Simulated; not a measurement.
# LiLu: one candidate of a structure search

Where does this trial cell of LiLu go when cell and atoms are let free?

Computed with an electronic-structure code (DFT PBE, scalar-relativistic, plane waves, PAW, unless a step's input says otherwise).

1 further run of the same task is left out (it didn't finish).

**1. The system as given**

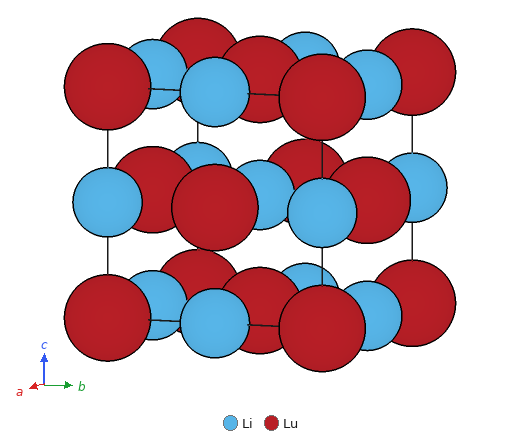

Start, viewed slightly off an axis; lithium blue, lutetium red. Atoms on the faces are drawn again on the opposite ones. The cell drawn here is the conventional one.

Structure file:

```xyz
2
Lattice="0.0000 2.4147 2.4147 2.4147 0.0000 2.4147 2.4147 2.4147 0.0000" Properties=species:S:1:pos:R:3 pbc="T T T"
Li    2.4147    2.4147    2.4147
Lu    0.0000    0.0000    0.0000
```

Recipe of the guess: species swapped into a database cell of EuN (Fm-3m, No. 225), with Lu on the Eu sites and Li on the N sites. Its size is a rough estimate.

**2. Probe: one point on a coarse mesh**

input.yaml

```yaml
crystal:
  lattice:
    - [0.0, 2.41467621, 2.41467621]
    - [2.41467621, 0.0, 2.41467621]
    - [2.41467621, 2.41467621, 0.0]
  atoms:
    - { symbol: Li, position: [0.5, 0.5, 0.5] }
    - { symbol: Lu, position: [0.0, 0.0, 0.0] }
basis:
  ecutwfc: 420
kpoints:
  mp_grid: { grid: [6, 6, 6] }
hamiltonian:
  xc: pbe
scf:
  occupations: { method: gaussian, width: 0.1 }
  lower_state_search: "off"
output:
  forces: true
  stress: true
  eigenvalues: true
```

Command:

```bash
dft run input.yaml --threads 1 --pin off --max-ram 2048MiB --backend cpu --events-out ev --progress --plain --runs-dir out
```

The log of the run, shortened:

```text
[...]
SCF converged after 8 iterations
Free energy (F): -14933.841022 eV
[...]
E sigma→0 (E₀):  -14933.832700 eV
Entropy (-TS):   -0.016644 eV (-8.322 meV/atom)
Fermi energy:    16.419621 eV
[...]
--- Forces (eV/Å), atoms counted from 1 ---
  atom   1  Li     0.00000000    -0.00000000    -0.00000000
  atom   2  Lu    -0.00000000     0.00000000     0.00000000
[...]
--- Stress (GPa, compression-positive) ---
       42.962434       0.000000      -0.000000
        0.000000      42.962434       0.000000
        0.000000      -0.000000      42.962434
  P = ⅓ Tr σ = 42.9624 GPa (429.624 kbar)
--- Band table (eV; the first three rows and the last of 16) ---
  k-point 0: bands = ["-39.1642", "-30.7650", "-9.6984", "-9.6984", "-9.6984", "10.3277", "11.9158", "11.9158", "11.9158", "11.9453", "12.0730", "12.0730", "12.0730", "18.2775", "18.2775", "18.2775", "20.4776", "20.4776"]
[...]
```

Run time: 1.3 s. Hardware: 1 thread of Intel Xeon Platinum 8488C (Sapphire Rapids), shared host; peak memory 0.34 GiB.

Read-out: pressure 43.0 GPa, largest force 0.00 eV/Å, gap on this mesh none (metal). A guess like this is first relaxed loosely on the coarse mesh.

**3. Rough relaxation on the coarse mesh**

input.yaml, as its differences from that of step 2:

```diff
@@ -21 +21,6 @@
   eigenvalues: true
+relax:
+  adjacent_minimum: "off"
+  f_tol: 0.04
+  max_steps: 70
+  cell: { stress_tol: 0.4 }
```

Command:

```bash
dft run input.yaml --threads 1 --pin off --max-ram 2048MiB --backend cpu --events-out ev --progress --plain --runs-dir out
```

The log of the run:

```text
Warning: RAYON_NUM_THREADS=1 ignored (pool sized by the plan → 1); use --threads N
Engine: dft, x86_64-unknown-linux-gnu
Pseudopotentials: kind: paw
Pseudopotential: Li, paw, valence charge 3, recommended cutoff 420 eV (normal), Li.paw
Pseudopotential: Lu, paw, valence charge 25, recommended cutoff 420 eV (normal), Lu.paw
Functional definition: PBE
  parameter kappa = 0.804
  parameter beta = 0.06672455060314922
  exchange = pbe_x(kappa = kappa, mu = beta*pi^2/3)
  correlation = pbe_c(beta = beta)
Crystal: 2 atoms, lattice volume = 28.158 Å³
Basis set: ecut = 420 eV, 537 PW (Γ), exchange–correlation on 48×48×48 points (8 copies of the dense FFT grid, shifted against one another)
Bands: 18, of which v1, the nominal top of the filled ones, is band 14 counted from 1 (13 counted from 0)
Symmetry: 48 space group operations
Space group: Fm-3m (ITA 225), of the structure as read, at distance tolerance 3.0e-5 Å
k-points: 16 of 216
Non-local potential: Li, projectors of the file, l = 0: 3, l = 1: 2, l = 2: 1
Non-local potential: Lu, projectors of the file, l = 0: 3, l = 1: 2, l = 2: 2, l = 3: 3
PAW form: soft (Blöchl's): semilocal exchange-correlation on the pseudo side does not see the compensation charge
PAW one-centre angular grid: Li, 110 points (default); XC on 64 Gauss nodes
PAW one-centre angular grid: Lu, 590 points (default); XC on 64 Gauss nodes
Initial density: superposition of atomic densities (neutral atoms: chi_scale 0, normalization atom), corrected by the library's trained network
Initial wavefunctions: pseudopotential atomic-orbital guess
Functional: x = pbe(κ = 0.804, μ = 0.2195149727645171), c = pbe(β = 0.06672455060314922)
SCF iter   1: F=—  HF=-14933.849549 eV  |F-HF|=—  |Δ(HF+E_count)|=         —  Δρ=6.91e-3  dr2=1.02e-2  ethr=1.77e-3  ⟨swp⟩=5.2  Hψ=1513  notcnv=0
preconditioner: auto → Kerker (q_TF=auto, 2.726 Å⁻¹)  [metal: Δε(μ)=0.043 eV  Ē_g=12.788 eV  σ=0.100 eV  W_gap=0.24  n_scr=14 (ndim 8)  ℏωp=34.3 eV  f_vac=0.000  D(μ)=3.21/eV (n_scr^D=58)]
SCF iter   2: F=—  HF=-14933.844266 eV  |F-HF|=—  |Δ(HF+E_count)|=   5.28e-3  Δρ=3.63e-3  dr2=3.11e-3  ethr=3.65e-5  ⟨swp⟩=2.5  Hψ=746  notcnv=0
SCF iter   3: F=—  HF=-14933.842120 eV  |F-HF|=—  |Δ(HF+E_count)|=   2.15e-3  Δρ=2.88e-3  dr2=2.86e-3  ethr=1.11e-5  ⟨swp⟩=3.2  Hψ=650  notcnv=0  defer=2
SCF iter   4: F=—  HF=-14933.841359 eV  |F-HF|=—  |Δ(HF+E_count)|=   7.61e-4  Δρ=1.60e-3  dr2=9.43e-4  ethr=1.02e-5  ⟨swp⟩=1.3  Hψ=290  notcnv=0  defer=2
SCF iter   5: F=—  HF=-14933.841057 eV  |F-HF|=—  |Δ(HF+E_count)|=   3.02e-4  Δρ=5.00e-4  dr2=7.06e-5  ethr=3.37e-6  ⟨swp⟩=2.3  Hψ=490  notcnv=0  defer=2
SCF iter   6: F=—  HF=-14933.841028 eV  |F-HF|=—  |Δ(HF+E_count)|=   2.86e-5  Δρ=3.02e-4  dr2=2.87e-5  ethr=2.52e-7  ⟨swp⟩=2.4  Hψ=597  notcnv=0
SCF iter   7: F=—  HF=-14933.841022 eV  |F-HF|=—  |Δ(HF+E_count)|=   6.05e-6  Δρ=4.16e-5  dr2=3.47e-7  ethr=1.03e-7  ⟨swp⟩=2.3  Hψ=512  notcnv=0
SCF iter   8: F=-14933.841022 eV  HF=-14933.841022 eV  |F-HF|=2.59e-8  |Δ(HF+E_count)|=   2.68e-7  Δρ=1.55e-5  dr2=2.88e-8  ethr=3.57e-10  ⟨swp⟩=9.7  Hψ=1889  notcnv=0
SCF 1 converged in 8 iterations: F = -14933.841022 eV  dr2 = 2.88e-8
relax step   1: F+E_penalty+E_count = -14933.84102231 eV  Δ(F+E_penalty+E_count) = +0.000e0 eV  max|allowed force component| = 4.043e-30 eV/Å  Δτ_max = 0.0000 Å  P = +42.962 GPa  Ω = 28.158 Å³  (8 SCF iters, dr2 threshold 1.00e-7 eV, accepted)
Crystal: 2 atoms, lattice volume = 32.480 Å³
Basis set: ecut = 420 eV, 609 PW (Γ), exchange–correlation on 48×48×48 points (8 copies of the dense FFT grid, shifted against one another)
Initial density: handed on by an earlier stage of this run
Initial wavefunctions: those handed on with the density
iter 1 solved again at ethr=8.78e-5 eV; its pass at ethr=3.10e-3 eV (dr2=2.46e-2 eV) is discarded
SCF iter   1: F=—  HF=-14934.802770 eV  |F-HF|=—  |Δ(HF+E_count)|=         —  Δρ=9.99e-3  dr2=2.62e-2  ethr=8.78e-5  ⟨swp⟩=2.6  Hψ=2674  notcnv=0
preconditioner: auto → Kerker (q_TF=auto, 2.662 Å⁻¹)  [metal: Δε(μ)=0.039 eV  Ē_g=12.702 eV  σ=0.100 eV  W_gap=0.22  n_scr=14 (ndim 8)  ℏωp=31.9 eV  f_vac=0.000  D(μ)=4.53/eV (n_scr^D=64)]
SCF iter   2: F=—  HF=-14934.796046 eV  |F-HF|=—  |Δ(HF+E_count)|=   6.72e-3  Δρ=4.42e-3  dr2=9.33e-3  ethr=8.78e-5  ⟨swp⟩=3.1  Hψ=697  notcnv=0
SCF iter   3: F=—  HF=-14934.792869 eV  |F-HF|=—  |Δ(HF+E_count)|=   3.18e-3  Δρ=4.15e-3  dr2=6.16e-3  ethr=3.33e-5  ⟨swp⟩=3.1  Hψ=788  notcnv=0
SCF iter   4: F=—  HF=-14934.790620 eV  |F-HF|=—  |Δ(HF+E_count)|=   2.25e-3  Δρ=1.20e-3  dr2=7.30e-4  ethr=2.20e-5  ⟨swp⟩=3.4  Hψ=681  notcnv=0
SCF iter   5: F=—  HF=-14934.790348 eV  |F-HF|=—  |Δ(HF+E_count)|=   2.72e-4  Δρ=2.30e-4  dr2=1.40e-5  ethr=2.61e-6  ⟨swp⟩=2.5  Hψ=539  notcnv=0
SCF iter   6: F=—  HF=-14934.790363 eV  |F-HF|=—  |Δ(HF+E_count)|=   1.53e-5  Δρ=9.80e-5  dr2=1.78e-6  ethr=5.00e-8  ⟨swp⟩=3.4  Hψ=705  notcnv=0
SCF iter   7: F=—  HF=-14934.790366 eV  |F-HF|=—  |Δ(HF+E_count)|=   2.84e-6  Δρ=4.04e-5  dr2=2.51e-7  ethr=6.34e-9  ⟨swp⟩=3.0  Hψ=724  notcnv=0
SCF iter   8: F=-14934.790366 eV  HF=-14934.790366 eV  |F-HF|=2.58e-9  |Δ(HF+E_count)|=   4.18e-8  Δρ=7.75e-6  dr2=1.03e-8  ethr=7.14e-10  ⟨swp⟩=9.1  Hψ=1710  notcnv=0
SCF 2 converged in 8 iterations: F = -14934.790366 eV  dr2 = 1.03e-8
relax step   2: F+E_penalty+E_count = -14934.79036591 eV  Δ(F+E_penalty+E_count) = -9.493e-1 eV  max|allowed force component| = 8.086e-30 eV/Å  Δτ_max = 0.0000 Å  P = +28.833 GPa  Ω = 32.480 Å³  energy of the carried Pulay correction = -1.217e-3 eV  (8 SCF iters, dr2 threshold 2.00e-7 eV, accepted)
Crystal: 2 atoms, lattice volume = 37.224 Å³
Basis set: ecut = 420 eV, 725 PW (Γ), exchange–correlation on 48×48×48 points (8 copies of the dense FFT grid, shifted against one another)
iter 1 solved again at ethr=5.51e-5 eV; its pass at ethr=3.10e-3 eV (dr2=1.54e-2 eV) is discarded
SCF iter   1: F=—  HF=-14935.465120 eV  |F-HF|=—  |Δ(HF+E_count)|=         —  Δρ=6.52e-3  dr2=1.54e-2  ethr=5.51e-5  ⟨swp⟩=2.6  Hψ=2609  notcnv=0
preconditioner: auto → Kerker (q_TF=auto, 2.602 Å⁻¹)  [metal: Δε(μ)=0.018 eV  Ē_g=12.610 eV  σ=0.100 eV  W_gap=0.10  n_scr=14 (ndim 8)  ℏωp=29.8 eV  f_vac=0.000  D(μ)=2.05/eV (n_scr^D=14)]
SCF iter   2: F=—  HF=-14935.461637 eV  |F-HF|=—  |Δ(HF+E_count)|=   3.48e-3  Δρ=3.36e-3  dr2=6.99e-3  ethr=5.51e-5  ⟨swp⟩=3.5  Hψ=658  notcnv=0
SCF iter   3: F=—  HF=-14935.459935 eV  |F-HF|=—  |Δ(HF+E_count)|=   1.70e-3  Δρ=2.84e-3  dr2=4.09e-3  ethr=2.49e-5  ⟨swp⟩=2.7  Hψ=742  notcnv=0  defer=1
SCF iter   4: F=—  HF=-14935.458348 eV  |F-HF|=—  |Δ(HF+E_count)|=   1.59e-3  Δρ=8.50e-4  dr2=3.31e-4  ethr=1.46e-5  ⟨swp⟩=2.6  Hψ=641  notcnv=0  defer=1
SCF iter   5: F=—  HF=-14935.458222 eV  |F-HF|=—  |Δ(HF+E_count)|=   1.26e-4  Δρ=2.46e-4  dr2=1.46e-5  ethr=1.18e-6  ⟨swp⟩=2.6  Hψ=525  notcnv=0  defer=1
SCF iter   6: F=—  HF=-14935.458202 eV  |F-HF|=—  |Δ(HF+E_count)|=   2.04e-5  Δρ=7.53e-5  dr2=1.20e-6  ethr=5.21e-8  ⟨swp⟩=3.1  Hψ=702  notcnv=0  defer=1
SCF iter   7: F=-14935.458202 eV  HF=-14935.458202 eV  |F-HF|=5.61e-9  |Δ(HF+E_count)|=   1.05e-7  Δρ=1.33e-5  dr2=4.20e-8  ethr=7.14e-10  ⟨swp⟩=8.9  Hψ=1698  notcnv=0
SCF 3 converged in 7 iterations: F = -14935.458202 eV  dr2 = 4.20e-8
relax step   3: F+E_penalty+E_count = -14935.45820208 eV  Δ(F+E_penalty+E_count) = -6.678e-1 eV  max|allowed force component| = 3.032e-30 eV/Å  Δτ_max = 0.0000 Å  P = +16.866 GPa  Ω = 37.224 Å³  energy of the carried Pulay correction = -2.370e-3 eV  (7 SCF iters, dr2 threshold 2.00e-7 eV, accepted)
[... 11 lines left out ...]
relax step   4: F+E_penalty+E_count = -14935.84570549 eV  Δ(F+E_penalty+E_count) = -3.875e-1 eV  max|allowed force component| = 7.724e-31 eV/Å  Δτ_max = 0.0000 Å  P = +7.643 GPa  Ω = 42.408 Å³  energy of the carried Pulay correction = -3.456e-3 eV  (6 SCF iters, dr2 threshold 2.00e-7 eV, accepted)
[... 12 lines left out ...]
relax step   5: F+E_penalty+E_count = -14935.97458712 eV  Δ(F+E_penalty+E_count) = -1.289e-1 eV  max|allowed force component| = 2.252e-30 eV/Å  Δτ_max = 0.0000 Å  P = +0.079 GPa  Ω = 47.919 Å³  energy of the carried Pulay correction = -4.453e-3 eV  (7 SCF iters, dr2 threshold 2.00e-7 eV, accepted)
[... 13 lines left out ...]
relax step   6: F+E_penalty+E_count = -14936.02190209 eV  Δ(F+E_penalty+E_count) = -4.731e-2 eV  max|allowed force component| = 1.676e-30 eV/Å  Δτ_max = 0.0000 Å  P = +2.139 GPa  Ω = 47.919 Å³  stress off target by 2.14e0 GPa  SCF on the basis re-selected at this cell (its energy is not comparable with the rows above)  (8 SCF iters)
[... 10 lines left out ...]
relax step   7: F+E_penalty+E_count = -14936.03775118 eV  Δ(F+E_penalty+E_count) = -1.585e-2 eV  max|allowed force component| = 7.100e-30 eV/Å  Δτ_max = 0.0000 Å  P = +0.805 GPa  Ω = 49.702 Å³  energy of the carried Pulay correction = -3.158e-4 eV  (5 SCF iters, dr2 threshold 2.00e-7 eV, accepted)
[... 10 lines left out ...]
relax step   8: F+E_penalty+E_count = -14936.04059054 eV  Δ(F+E_penalty+E_count) = -2.839e-3 eV  max|allowed force component| = 2.761e-30 eV/Å  Δτ_max = 0.0000 Å  P = +0.065 GPa  Ω = 50.844 Å³  energy of the carried Pulay correction = -5.271e-4 eV  (5 SCF iters, dr2 threshold 2.00e-7 eV, accepted)
iter 1 solved again at ethr=2.61e-8 eV; its pass at ethr=3.10e-3 eV (dr2=7.30e-6 eV) is discarded
SCF iter   1: F=—  HF=-14936.041148 eV  |F-HF|=—  |Δ(HF+E_count)|=         —  Δρ=1.08e-4  dr2=4.94e-7  ethr=2.61e-8  ⟨swp⟩=5.9  Hψ=2891  notcnv=0
preconditioner: auto → Kerker (q_TF=auto, 2.470 Å⁻¹)  [metal: Δε(μ)=0.034 eV  Ē_g=6.816 eV  σ=0.100 eV  W_gap=0.19  n_scr=14 (ndim 8)  ℏωp=22.1 eV  f_vac=0.000  D(μ)=2.24/eV (n_scr^D=14)]
SCF iter   2: F=—  HF=-14936.041154 eV  |F-HF|=—  |Δ(HF+E_count)|=   6.00e-6  Δρ=6.55e-5  dr2=6.99e-7  ethr=1.76e-9  ⟨swp⟩=3.0  Hψ=655  notcnv=0
SCF iter   3: F=—  HF=-14936.041155 eV  |F-HF|=—  |Δ(HF+E_count)|=   9.81e-7  Δρ=4.50e-5  dr2=1.51e-7  ethr=1.76e-9  ⟨swp⟩=3.1  Hψ=660  notcnv=0
SCF iter   4: F=—  HF=-14936.041157 eV  |F-HF|=—  |Δ(HF+E_count)|=   2.08e-6  Δρ=2.88e-6  dr2=2.62e-9  ethr=5.40e-10  ⟨swp⟩=2.0  Hψ=511  notcnv=0
SCF iter   5: F=-14936.041157 eV  HF=-14936.041157 eV  |F-HF|=5.53e-10  |Δ(HF+E_count)|=   1.54e-9  Δρ=1.25e-6  dr2=6.88e-10  ethr=4.57e-12  ⟨swp⟩=8.4  Hψ=1783  notcnv=0
SCF 9 converged in 5 iterations: F = -14936.041157 eV  dr2 = 6.88e-10
relax step   9: F+E_penalty+E_count = -14936.04115698 eV  Δ(F+E_penalty+E_count) = -5.664e-4 eV  max|allowed force component| = 3.813e-30 eV/Å  Δτ_max = 0.0000 Å  P = +0.068 GPa  Ω = 50.844 Å³  stress off target by 6.81e-2 GPa  SCF on the basis re-selected at this cell (its energy is not comparable with the rows above)  (5 SCF iters)
basis re-selected at this cell: Δ(F+E_penalty+E_count) = -5.664e-4 eV, ΔP = +0.003 GPa vs the last step (what re-selecting the basis moved, of the pressure what is left beyond the Pulay correction that the steps carried, after the strain that the cell walked since its last selection, with what the two solves' SCF thresholds leave and, on support functions, any second-order correction that the steps lacked; it is no measure of the basis error at this ecutwfc). This SCF's stress stands 6.81e-2 GPa from its target on what of the cell is left free (relax.cell.stress_tol is 4.00e-1 GPa) and its largest allowed force component is 3.81e-30 eV/Å (relax.f_tol is 4.00e-2 eV/Å): within both
SCF converged after 5 iterations
Free energy (F): -14936.041157 eV
Harris-Foulkes:  -14936.041157 eV  (|F-HF|=5.53e-10)
Internal energy: -14936.029951 eV  (E = F + TS)
E sigma→0 (E₀):  -14936.035554 eV
Entropy (-TS):   -0.011206 eV (-5.603 meV/atom)
Fermi energy:    8.197395 eV
--- Per-component energies (eV) ---
  E_band       = -227.722756
  E_kinetic    = 435.430295
  E_local      = -7791.073893  (includes V_loc(G=0)·N_el)
  E_nonlocal   = 544.022902
  E_hartree    = 3255.790941
  E_xc         = -226.252362
  E_vxc        = -268.528067  (∫ρ·V_xc dr)
  E_paw        = -7395.029760  (= ΣΔE_a)
  E_vpaw       = 340.841766  (= ΣTr[D̂ρ^β])
  E_aug_tail   = 0.000041  (compensation charges beyond the density's cutoff)
  E_ewald      = -3758.918115
  E_smearing   = -0.011206  (= −TS)
  E_closure    = -0.000000  (closes the sum)
  Σ components = -14936.041157   (vs F -14936.041157, Δ=0.00e0)
--- Forces (eV/Å), atoms counted from 1 ---
  atom   1  Li     0.00000000    -0.00000000     0.00000000
  atom   2  Lu     0.00000000     0.00000000    -0.00000000
  max |Σ_I F_I| component: 1.55e-29 eV/Å
--- Stress (GPa, compression-positive) ---
        0.068092       0.000000       0.000000
        0.000000       0.068092       0.000000
        0.000000      -0.000000       0.068092
  P = ⅓ Tr σ = 0.0681 GPa (0.681 kbar)
--- Band table (eV; the first three rows and the last of 16) ---
  k-point 0: bands = ["-48.7869", "-37.8992", "-19.3840", "-19.3840", "-19.3840", "2.4950", "2.4950", "2.4950", "2.5079", "2.5256", "2.5256", "2.5256", "3.2246", "9.8219", "9.8219", "9.8219", "10.8484", "10.8484"]
  k-point 1: bands = ["-48.7864", "-37.8992", "-19.3997", "-19.3863", "-19.3863", "2.4947", "2.4987", "2.4987", "2.5115", "2.5208", "2.5208", "2.5258", "3.6221", "9.2024", "9.8183", "9.8183", "10.6091", "10.6091"]
  k-point 2: bands = ["-48.7856", "-37.8992", "-19.4311", "-19.3911", "-19.3911", "2.4944", "2.5050", "2.5050", "2.5132", "2.5132", "2.5195", "2.5262", "4.6468", "8.1721", "9.2414", "9.2414", "11.3110", "11.3110"]
  k-point 15: bands = ["-48.7846", "-37.8990", "-19.4367", "-19.4184", "-19.4086", "2.5067", "2.5067", "2.5070", "2.5077", "2.5094", "2.5100", "2.5280", "7.3628", "7.6620", "7.8656", "8.9616", "11.6643", "11.8453"]
--- Relaxed structure (7 steps of the walk, 7 accepted, 2 SCFs on fresh bases) ---
  F+E_penalty+E_count = -14936.04115698 eV   max|allowed force component| = 3.813e-30 eV/Å   (the final SCF, on the basis selected at the relaxed cell)
  cell:  # Å, volume = 50.8444 Å³
    - [5.971139101049555e-35, 2.9403867011397944, 2.9403867011397944]
    - [2.9403867011397944, 5.819870243822925e-34, 2.9403867011397944]
    - [2.9403867011397944, 2.9403867011397944, -1.0525127855449954e-33]
  atoms:
    - { symbol: Li, position: [0.5, 0.5, 0.5] }
    - { symbol: Lu, position: [9.969918204845972e-36, -1.0800744721929027e-35, -1.6616530341391064e-35] }
```

Run time: 9.9 s. Hardware: 1 thread of Intel Xeon Platinum 8488C (Sapphire Rapids), shared host; peak memory 0.38 GiB.

Step by step:

```csv
step,E - E(step 1) (eV/cell),largest force component (eV/Å),pressure (GPa),volume (Å³)
1,0.0000,0.0000,42.96,28.16
2,-0.9493,0.0000,28.83,32.48
3,-1.6172,0.0000,16.87,37.22
4,-2.0047,0.0000,7.64,42.41
5,-2.1336,0.0000,0.08,47.92
6,-2.1809,0.0000,2.14,47.92
7,-2.1967,0.0000,0.81,49.70
8,-2.1996,0.0000,0.06,50.84
9,-2.2001,0.0000,0.07,50.84
```

Step 1 is the start. Steps 6, 9 each repeat the geometry before them on a plane-wave basis chosen anew, so the energy can jump there without any move.

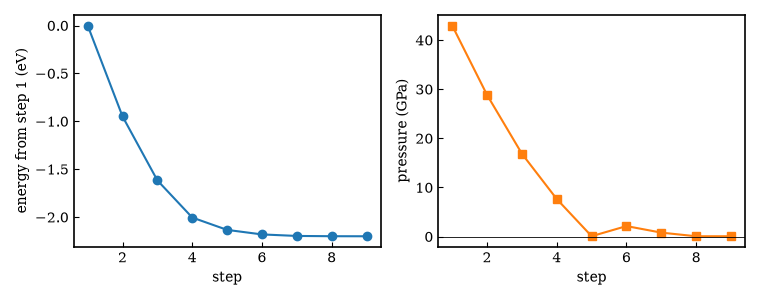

Energy and pressure along the relaxation.

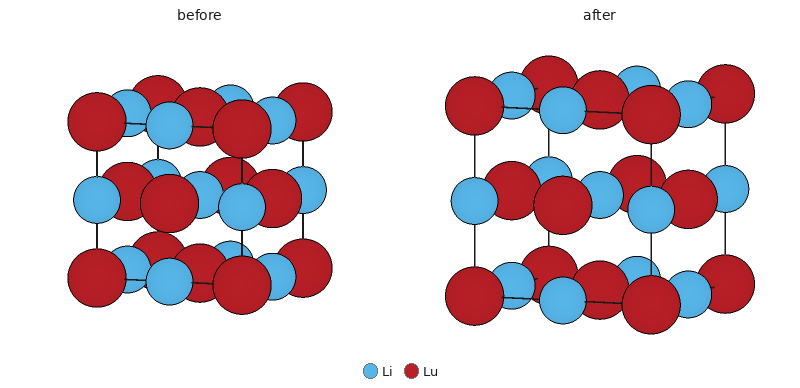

Before and after, at one scale.

Lengths and angles in the start's conventional setting:

|  | before | after | change |
| --- | --- | --- | --- |
| a (Å) | 4.829 | 5.881 | +21.8 % |
| b (Å) | 4.829 | 5.881 | +21.8 % |
| c (Å) | 4.829 | 5.881 | +21.8 % |
| volume (Å³/atom) | 14.08 | 25.42 | +80.6 % |
| shortest distance (Å) | 2.415 | 2.940 | +21.8 % |
| space group (0.01 Å) | Fm-3m | Fm-3m | same |

Forces and stress were held to the start's 48 operations: a distortion of lower symmetry was not tested.

(Part 1 of 2 ends here.)
